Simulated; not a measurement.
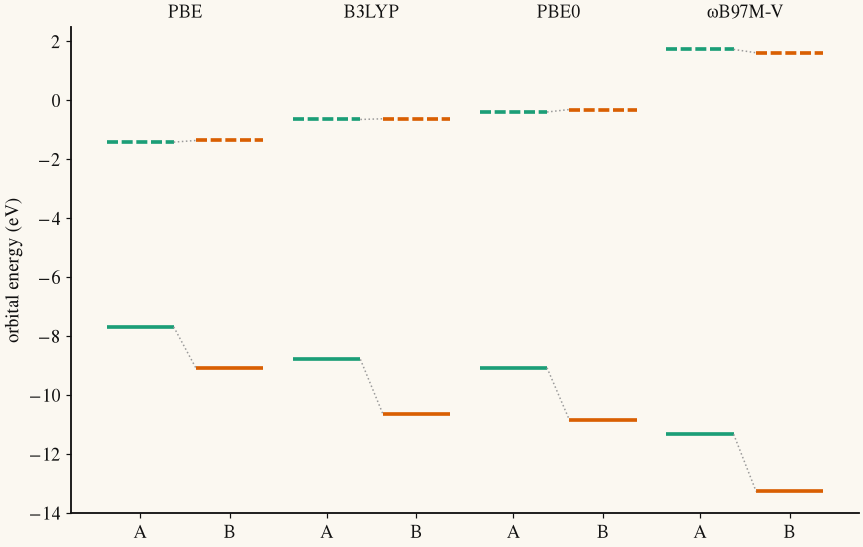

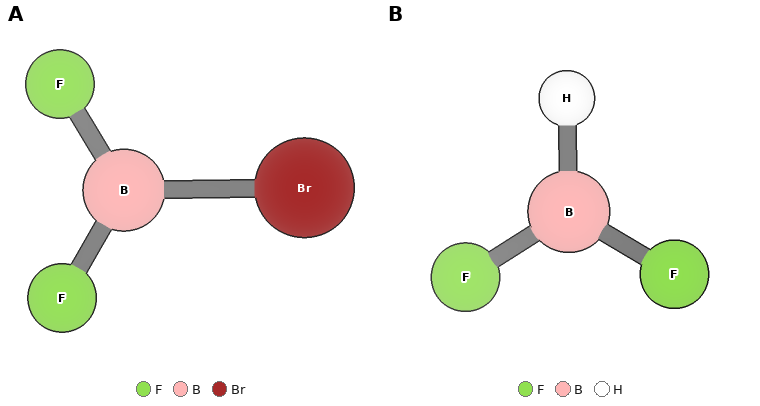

One change: A, BBrF₂ (SMILES FB(F)Br), becomes B, BHF₂ (SMILES FBF). Br on B is replaced by H. HOMO (solid) and LUMO (dashed) computed in def2-TZVPP at PBE0-D4/def2-TZVP geometries, both minima by their frequencies, gas phase. Empty levels above zero depend strongly on the basis.

**What does the change do to HOMO and LUMO?**

PBE: the HOMO falls by 1.41 eV, the LUMO rises by 0.06 eV, and the separation goes from 6.27 to 7.74 eV. B3LYP: the HOMO falls by 1.85 eV, the LUMO rises by 0.02 eV, and the separation goes from 8.14 to 10.01 eV. PBE0: the HOMO falls by 1.77 eV, the LUMO rises by 0.09 eV, and the separation goes from 8.68 to 10.54 eV. ωB97M-V: the HOMO falls by 1.93 eV, the LUMO falls by 0.11 eV, and the separation goes from 13.06 to 14.88 eV.

**Do the functionals agree on the effect?**

Not on every direction; the HOMO shift lies between −1.93 and −1.41 eV and the LUMO shift between −0.11 and 0.09 eV, while the separations themselves differ by up to 7.1 eV between functionals.
